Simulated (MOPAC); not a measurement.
**C2H3BrO: frequency calculation (part 1 of 2)**

- system: C2H3BrO, SMILES BrC1CO1
- method: PM7, closed shell, dispersion built in, COSMO solvent methanol (MOPAC 23.2.5)

The geometry was optimised with PM7.

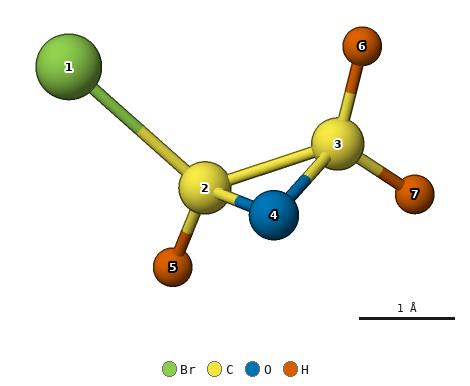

Fig. 1: The structure as given in the input (ball-and-stick view, seen at a tilt; atoms are numbered from 1 in the order of the input). Bond lengths as drawn: Br–C 1.94 Å, C–C 1.48 Å, C–H 1.09 Å and C–O 1.41 to 1.44 Å.

Input (input.mop)
```
PM7 THERMO EPS=32.6 FORCE AUX(PRECISION=6) T=10M THREADS=1
PM7 frequencies

Br 0.000000 1 0.000000 1 0.000000 1
C 1.939975 1 0.000000 1 0.000000 1
C 2.648869 1 1.296891 1 0.000000 1
O 2.488782 1 0.500905 1 1.194406 1
H 2.330459 1 -0.940998 1 -0.392606 1
H 2.125611 1 2.253693 1 0.001646 1
H 3.672848 1 1.368802 1 -0.375569 1
```

Launched with:
```bash
mopac input.mop
```

Output
```
MOPAC v23.2.5
PM7 CALCULATION RESULTS

 *  PM7        - The PM7 Hamiltonian to be used
 *  EPS=32.6   - USE COSMO IMPLICIT SOLVATION MODEL
 *  FORCE      - FORCE CALCULATION SPECIFIED
 *  THREADS=1  - MULTI-THREADING NOT USED
 *  AUX        - OUTPUT AUXILIARY INFORMATION
 *  THERMO     - THERMODYNAMIC QUANTITIES TO BE CALCULATED
PM7 THERMO EPS=32.6 FORCE AUX(PRECISION=6) T=10M THREADS=1
 PM7 frequencies

   ATOM   CHEMICAL          X               Y               Z
  NUMBER   SYMBOL      (ANGSTROMS)     (ANGSTROMS)     (ANGSTROMS)

     1      Br          0.00000000  *   0.00000000  *   0.00000000  *
     2       C          1.93997500  *   0.00000000  *   0.00000000  *
     3       C          2.64886900  *   1.29689100  *   0.00000000  *
     4       O          2.48878200  *   0.50090500  *   1.19440600  *
     5       H          2.33045900  *  -0.94099800  *  -0.39260600  *
     6       H          2.12561100  *   2.25369300  *   0.00164600  *
     7       H          3.67284800  *   1.36880200  *  -0.37556900  *

          CARTESIAN COORDINATES

    NO.       ATOM           X           Y           Z

     1        Br          0.0000      0.0000      0.0000
     2         C          1.9400      0.0000      0.0000
     3         C          2.6489      1.2969      0.0000
     4         O          2.4888      0.5009      1.1944
     5         H          2.3305     -0.9410     -0.3926
     6         H          2.1256      2.2537      0.0016
     7         H          3.6728      1.3688     -0.3756

           Empirical Formula: C2 H3 O Br  =     7 atoms

      MOLECULAR POINT GROUP   :   C1

      RHF CALCULATION, NO. OF DOUBLY OCCUPIED LEVELS = 12

          HEAT OF FORMATION =     -10.821965 KCALS/MOLE

          CARTESIAN COORDINATE DERIVATIVES

   NUMBER  ATOM         X            Y            Z

     1      Br      0.016373    -0.160152    -0.018789
     2       C     -0.006821     0.194027     0.132264
     3       C      0.018553    -0.035535    -0.061368
     4       O     -0.026958     0.000819    -0.062071
     5       H      0.015275     0.014270    -0.006104
     6       H     -0.022488    -0.001798     0.014096
     7       H      0.006065    -0.011631     0.001971

 DIPOLE           X         Y         Z       TOTAL
 POINT-CHG.     1.953     0.628    -2.803     3.473
 HYBRID         0.068    -0.038     0.676     0.680
 SUM            2.022     0.590    -2.127     2.993

          GRADIENT NORM =   0.30458

          TIME FOR SCF CALCULATION =    0.01

          TIME FOR DERIVATIVES     =    0.01

          MOLECULAR WEIGHT =  122.95

          ROTATIONAL CONSTANTS IN CM(-1)

          A =    0.62270497   B =    0.08627305   C =    0.08316910

           PRINCIPAL MOMENTS OF INERTIA IN UNITS OF 10**(-40)*GRAM-CM**2

          A =       44.9535   B =      324.4669   C =      336.5763

          ORIENTATION OF MOLECULE IN FORCE CALCULATION

    NO.       ATOM         X         Y         Z

     1         Br      -0.8388   -0.2139   -0.1491
     2          C       1.1012   -0.2139   -0.1491
     3          C       1.8101    1.0830   -0.1491
     4          O       1.6500    0.2870    1.0453
     5          H       1.4917   -1.1549   -0.5418
     6          H       1.2868    2.0398   -0.1475
     7          H       2.8341    1.1549   -0.5247

    FIRST DERIVATIVES WILL BE USED IN THE CALCULATION OF SECOND DERIVATIVES

          ESTIMATED TIME TO COMPLETE CALCULATION =        0.82 SECONDS

    FOR POINT-GROUP C1   THERE ARE   1 UNIQUE SYMMETRY FUNCTIONS.

 STEP:   1 TIME =     0.02 SECS, INTEGRAL =      0.02 TIME LEFT:    599.96
 STEP:   2 TIME =     0.02 SECS, INTEGRAL =      0.03 TIME LEFT:    599.95
 STEP:   3 TIME =     0.01 SECS, INTEGRAL =      0.04 TIME LEFT:    599.94
 STEP:   4 TIME =     0.01 SECS, INTEGRAL =      0.05 TIME LEFT:    599.93
 STEP:   5 TIME =     0.02 SECS, INTEGRAL =      0.07 TIME LEFT:    599.91
 STEP:   6 TIME =     0.01 SECS, INTEGRAL =      0.08 TIME LEFT:    599.90
 STEP:   7 TIME =     0.02 SECS, INTEGRAL =      0.10 TIME LEFT:    599.88
 STEP:   8 TIME =     0.01 SECS, INTEGRAL =      0.11 TIME LEFT:    599.87
 STEP:   9 TIME =     0.01 SECS, INTEGRAL =      0.12 TIME LEFT:    599.86
 STEP:  10 TIME =     0.01 SECS, INTEGRAL =      0.13 TIME LEFT:    599.85
 STEP:  11 TIME =     0.01 SECS, INTEGRAL =      0.14 TIME LEFT:    599.84
 STEP:  12 TIME =     0.02 SECS, INTEGRAL =      0.16 TIME LEFT:    599.82
 STEP:  13 TIME =     0.01 SECS, INTEGRAL =      0.17 TIME LEFT:    599.81
 STEP:  14 TIME =     0.01 SECS, INTEGRAL =      0.18 TIME LEFT:    599.80
 STEP:  15 TIME =     0.01 SECS, INTEGRAL =      0.20 TIME LEFT:    599.79
 STEP:  16 TIME =     0.01 SECS, INTEGRAL =      0.21 TIME LEFT:    599.77
 STEP:  17 TIME =     0.01 SECS, INTEGRAL =      0.22 TIME LEFT:    599.76
 STEP:  18 TIME =     0.01 SECS, INTEGRAL =      0.23 TIME LEFT:    599.75
 STEP:  19 TIME =     0.01 SECS, INTEGRAL =      0.24 TIME LEFT:    599.74
 STEP:  20 TIME =     0.01 SECS, INTEGRAL =      0.25 TIME LEFT:    599.73
 STEP:  21 TIME =     0.01 SECS, INTEGRAL =      0.27 TIME LEFT:    599.71

(To convert to Hartree/Bohr^2, multiply by (10^(-21) x N x a0^2)/(4.184 x 627.51) =  0.0642)

           FORCE MATRIX IN MILLIDYNES/ANGSTROM

                 Br  1       C  2       C  3       O  4       H  5       H  6
 ------------------------------------------------------------------------------
    Br    1   3.153017
     C    2   1.837852  11.557520
     C    3   0.507487   5.005029  12.424784
     O    4   0.709076   5.313151   4.780002   8.931414
     H    5   0.577746   3.316522   0.507169   0.591525   4.085205
     H    6   0.029989   0.598076   3.393885   0.580439   0.040221   4.164141
     H    7   0.040818   0.633215   3.364230   0.578156   0.020828   0.427449

                  H  7
 ------------------
     H    7   4.154032

          HEAT OF FORMATION =     -10.821965 KCALS/MOLE

          ZERO POINT ENERGY      27.523 KCAL/MOL

           NORMAL COORDINATE ANALYSIS (Total motion = 1 Angstrom)

   Root No.       1         2         3         4         5         6         7         8

                 1 A       2 A       3 A       4 A       5 A       6 A       7 A       8 A

                 290.7     296.2     579.5     895.2     916.2     945.1    1021.2    1067.8

           1   -0.0534   -0.0211   -0.0352   -0.0042   -0.0026    0.0039   -0.0001   -0.0010
           2   -0.0144   -0.0196    0.0026    0.0008    0.0010   -0.0013    0.0008    0.0001
           3   -0.0299    0.0057    0.0028    0.0002    0.0006    0.0004   -0.0006    0.0005
           4   -0.0042   -0.0094    0.1849    0.0890    0.0150   -0.0169   -0.0024    0.0234
           5    0.0417    0.0923   -0.0663    0.0281   -0.0623    0.0086   -0.0660    0.0268
           6    0.1369   -0.0491   -0.0334    0.0456   -0.0387    0.0647    0.0771   -0.0552
           7    0.0342    0.1531    0.0390   -0.0140    0.0056    0.0446   -0.0213   -0.0630
           8    0.0225    0.0093    0.0281    0.0284   -0.0047    0.0649    0.0616    0.0191
           9    0.0111    0.0177    0.0118   -0.0848    0.0598   -0.0277    0.0268    0.0090
          10    0.2465   -0.0310    0.0037   -0.0461   -0.0095   -0.0343   -0.0010    0.0218
          11    0.0196    0.0199    0.0110   -0.0517    0.0525   -0.0504   -0.0011   -0.0192
          12    0.0348   -0.0049   -0.0059    0.0458   -0.0329   -0.0651   -0.0635    0.0168
          13   -0.0493   -0.0259    0.1251    0.1014    0.0813   -0.1121    0.0708    0.0352
          14    0.0239    0.0896   -0.0912    0.0908   -0.0856   -0.1735    0.0879   -0.1241
          15    0.1235   -0.0709    0.0219   -0.1003    0.0946    0.3868   -0.2072    0.3058
          16    0.0557    0.2915   -0.1558    0.1447    0.1246   -0.0231    0.1737    0.1579
          17    0.0349    0.0815   -0.0726    0.1018    0.0617    0.0334    0.1354    0.1178
          18    0.1389   -0.0080   -0.1163    0.1286    0.3576    0.1370   -0.1279   -0.1461
          19   -0.0455    0.1916    0.0973   -0.0794   -0.0912    0.0427    0.0644    0.0150
          20    0.0049   -0.1451    0.2380   -0.1072   -0.0885    0.1650   -0.2158   -0.2402
          21   -0.2080    0.0825    0.2209   -0.3024   -0.2318    0.0367    0.1541    0.0872

   Root No.       9        10        11        12        13        14        15

                 9 A      10 A      11 A      12 A      13 A      14 A      15 A

                1154.0    1193.9    1342.2    1502.4    2651.7    2666.4    2729.6

           1   -0.0001   -0.0038    0.0001    0.0003    0.0002    0.0002    0.0001
           2    0.0001    0.0023   -0.0001    0.0002   -0.0000   -0.0001    0.0000
           3   -0.0001    0.0010    0.0000   -0.0000   -0.0000   -0.0000   -0.0000
           4   -0.0030   -0.0515   -0.0155   -0.1239    0.0054    0.0129   -0.0021
           5   -0.0034    0.0044   -0.0215   -0.1803   -0.0202   -0.0325   -0.0030
           6   -0.0010    0.0024   -0.0041   -0.1026   -0.0085   -0.0140    0.0015
           7   -0.0413    0.0193   -0.0104    0.0838   -0.0334    0.0240   -0.0150
           8   -0.0376   -0.0135   -0.0221    0.1997    0.0186   -0.0142   -0.0342
           9   -0.0759   -0.0107    0.0158   -0.0926    0.0074   -0.0071    0.0120
          10    0.0140    0.0021   -0.0006    0.0268   -0.0007    0.0006   -0.0007
          11    0.0192   -0.0176   -0.0048   -0.0125   -0.0003   -0.0014   -0.0015
          12    0.0131   -0.0105    0.0090    0.1521    0.0003   -0.0002    0.0005
          13    0.0171    0.6994    0.0155    0.0020   -0.1041   -0.1596    0.0027
          14    0.0154    0.2140   -0.0137   -0.1370    0.2631    0.4154    0.0041
          15   -0.0388    0.1827   -0.0001   -0.0664    0.1149    0.1781   -0.0011
          16    0.1678   -0.0660    0.3798   -0.0634    0.1334   -0.0895   -0.2294
          17    0.0798   -0.0585    0.1858    0.0977   -0.2804    0.2008    0.4262
          18    0.3683   -0.0178   -0.1953    0.0093    0.0101   -0.0050   -0.0044
          19    0.1258    0.0152   -0.0860    0.0932    0.2972   -0.2153    0.4349
          20    0.0837    0.0475    0.4299   -0.0112    0.0435   -0.0312    0.0362
          21    0.3878    0.0191   -0.0888   -0.0298   -0.1148    0.0828   -0.1634

           MASS-WEIGHTED COORDINATE ANALYSIS (NORMAL COORDINATES)

   Root No.       1         2         3         4         5         6         7         8

                 1 A       2 A       3 A       4 A       5 A       6 A       7 A       8 A

                 290.7     296.2     579.5     895.2     916.2     945.1    1021.2    1067.8

           1   -0.3692   -0.2291   -0.3537   -0.0511   -0.0367    0.0485   -0.0019   -0.0154
           2   -0.0995   -0.2121    0.0261    0.0095    0.0136   -0.0158    0.0105    0.0008
           3   -0.2069    0.0613    0.0283    0.0022    0.0088    0.0050   -0.0082    0.0070
           4   -0.0114   -0.0396    0.7196    0.4251    0.0806   -0.0820   -0.0125    0.1353
           5    0.1119    0.3877   -0.2578    0.1342   -0.3347    0.0417   -0.3430    0.1545
           6    0.3673   -0.2062   -0.1298    0.2177   -0.2080    0.3133    0.4007   -0.3187
           7    0.0917    0.6428    0.1518   -0.0669    0.0300    0.2159   -0.1106   -0.3636
           8    0.0604    0.0390    0.1092    0.1358   -0.0255    0.3144    0.3201    0.1103
           9    0.0298    0.0745    0.0460   -0.4047    0.3212   -0.1340    0.1391    0.0520
          10    0.7632   -0.1504    0.0165   -0.2539   -0.0587   -0.1919   -0.0059    0.1450
          11    0.0607    0.0964    0.0495   -0.2850    0.3255   -0.2820   -0.0064   -0.1278
          12    0.1077   -0.0240   -0.0265    0.2523   -0.2038   -0.3640   -0.3809    0.1118
          13   -0.0383   -0.0315    0.1411    0.1402    0.1265   -0.1573    0.1066    0.0588
          14    0.0186    0.1090   -0.1029    0.1256   -0.1331   -0.2434    0.1324   -0.2075
          15    0.0959   -0.0863    0.0247   -0.1387    0.1473    0.5427   -0.3121    0.5112
          16    0.0433    0.3547   -0.1756    0.2002    0.1939   -0.0324    0.2616    0.2640
          17    0.0271    0.0992   -0.0819    0.1408    0.0960    0.0469    0.2039    0.1969
          18    0.1079   -0.0097   -0.1311    0.1778    0.5563    0.1922   -0.1927   -0.2442
          19   -0.0353    0.2331    0.1097   -0.1098   -0.1419    0.0599    0.0970    0.0251
          20    0.0038   -0.1765    0.2683   -0.1483   -0.1377    0.2315   -0.3249   -0.4016
          21   -0.1617    0.1004    0.2490   -0.4182   -0.3606    0.0515    0.2321    0.1458

   Root No.       9        10        11        12        13        14        15

                 9 A      10 A      11 A      12 A      13 A      14 A      15 A

                1154.0    1193.9    1342.2    1502.4    2651.7    2666.4    2729.6

           1   -0.0007   -0.0424    0.0014    0.0017    0.0035    0.0030    0.0009
           2    0.0007    0.0262   -0.0011    0.0014   -0.0004   -0.0015    0.0002
           3   -0.0012    0.0116    0.0005   -0.0002   -0.0004   -0.0004   -0.0001
           4   -0.0153   -0.2243   -0.0808   -0.3202    0.0331    0.0740   -0.0104
           5   -0.0172    0.0192   -0.1121   -0.4658   -0.1237   -0.1870   -0.0150
           6   -0.0053    0.0106   -0.0216   -0.2651   -0.0520   -0.0804    0.0078
           7   -0.2094    0.0843   -0.0545    0.2166   -0.2044    0.1383   -0.0754
           8   -0.1908   -0.0589   -0.1155    0.5161    0.1139   -0.0816   -0.1723
           9   -0.3852   -0.0467    0.0822   -0.2392    0.0453   -0.0410    0.0602
          10    0.0817    0.0106   -0.0034    0.0799   -0.0049    0.0038   -0.0040
          11    0.1126   -0.0885   -0.0288   -0.0372   -0.0022   -0.0091   -0.0089
          12    0.0764   -0.0530    0.0543    0.4538    0.0021   -0.0012    0.0032
          13    0.0251    0.8829    0.0234    0.0015   -0.1848   -0.2663    0.0039
          14    0.0226    0.2701   -0.0207   -0.1025    0.4671    0.6933    0.0060
          15   -0.0570    0.2307   -0.0001   -0.0497    0.2041    0.2972   -0.0017
          16    0.2466   -0.0833    0.5741   -0.0475    0.2368   -0.1493   -0.3345
          17    0.1173   -0.0738    0.2808    0.0731   -0.4978    0.3351    0.6217
          18    0.5411   -0.0224   -0.2952    0.0070    0.0180   -0.0084   -0.0065
          19    0.1849    0.0192   -0.1300    0.0698    0.5276   -0.3593    0.6344
          20    0.1230    0.0600    0.6498   -0.0084    0.0772   -0.0521    0.0529
          21    0.5698    0.0241   -0.1342   -0.0223   -0.2038    0.1382   -0.2384

          DESCRIPTION OF VIBRATIONS

 VIBRATION          1    1A          ATOM PAIR     ENERGY CONTRIBUTION    RADIAL
 FREQUENCY           290.73         C 3 -- O 4         +21.6% (136.2%)      0.0%
 TRANSITION DIPOLE   0.4138         Br1 -- C 2         +19.1% (128.3%)     25.5%
 TRAVEL (Ang.)       0.1620         C 2 -- C 3         +17.9% (124.2%)      0.0%
 REDUCED MASS        8.8371         C 2 -- O 4         +17.6% (122.9%)      0.6%
 EFFECTIVE MASS     31.6065         C 2 -- H 5         +15.1% (114.0%)     34.1%
 FORCE CONSTANT      0.4401

 VIBRATION          2    2A          ATOM PAIR     ENERGY CONTRIBUTION    RADIAL
 FREQUENCY           296.23         C 2 -- C 3         +22.4% (214.6%)      0.1%
 TRANSITION DIPOLE   0.2860         C 3 -- O 4         +21.1% (208.1%)      0.1%
 TRAVEL (Ang.)       0.2573         C 3 -- H 6         +20.2% (203.7%)     38.9%
 REDUCED MASS        3.4394         C 3 -- H 7         +14.0% (169.4%)     77.0%
 EFFECTIVE MASS     39.5018
 FORCE CONSTANT      0.1778

 VIBRATION          3    3A          ATOM PAIR     ENERGY CONTRIBUTION    RADIAL
 FREQUENCY           579.47         Br1 -- C 2         +25.1% (115.8%)     91.6%
 TRANSITION DIPOLE   1.4643         C 2 -- C 3         +22.0% (108.5%)      0.5%
 TRAVEL (Ang.)       0.1434         C 2 -- O 4         +21.9% (108.2%)      1.0%
 REDUCED MASS        5.6624         C 2 -- H 5         +15.0% ( 89.7%)     41.0%
 EFFECTIVE MASS     18.2178
 FORCE CONSTANT      1.1203

 VIBRATION          4    4A          ATOM PAIR     ENERGY CONTRIBUTION    RADIAL
 FREQUENCY           895.24         C 3 -- O 4         +19.3% ( 70.0%)     98.4%
 TRANSITION DIPOLE   1.3261         C 2 -- C 3         +15.2% ( 62.1%)      8.7%
 TRAVEL (Ang.)       0.1989         C 2 -- O 4         +14.2% ( 60.0%)     23.2%
 REDUCED MASS        1.9034         C 2 -- H 5         +14.1% ( 60.0%)      0.5%
 EFFECTIVE MASS      8.8876         C 3 -- H 6         +13.4% ( 58.3%)      3.7%
 FORCE CONSTANT      0.8988         Br1 -- C 2         +12.1% ( 55.4%)     78.5%
                            C 3 -- H 7         +11.8% ( 54.8%)      3.6%

 VIBRATION          5    5A          ATOM PAIR     ENERGY CONTRIBUTION    RADIAL
 FREQUENCY           916.23         C 3 -- H 6         +17.2% ( 58.4%)      0.8%
 TRANSITION DIPOLE   0.3728         C 3 -- H 7         +17.1% ( 58.3%)      0.9%
 TRAVEL (Ang.)       0.2753         C 2 -- C 3         +14.9% ( 54.3%)     16.1%
 REDUCED MASS        0.9708         C 3 -- O 4         +14.2% ( 53.1%)     93.9%
 EFFECTIVE MASS      6.3523         C 2 -- O 4         +13.9% ( 52.6%)      7.5%
 FORCE CONSTANT      0.4802         Br1 -- C 2         +12.0% ( 48.8%)      7.6%
                            C 2 -- H 5         +10.7% ( 46.1%)     48.1%
```

Timing: the MOPAC run behind this (7 atoms in its input) needed 0.34 s on one thread of Arm Neoverse N1. The host was shared with other jobs, which can slow a run.
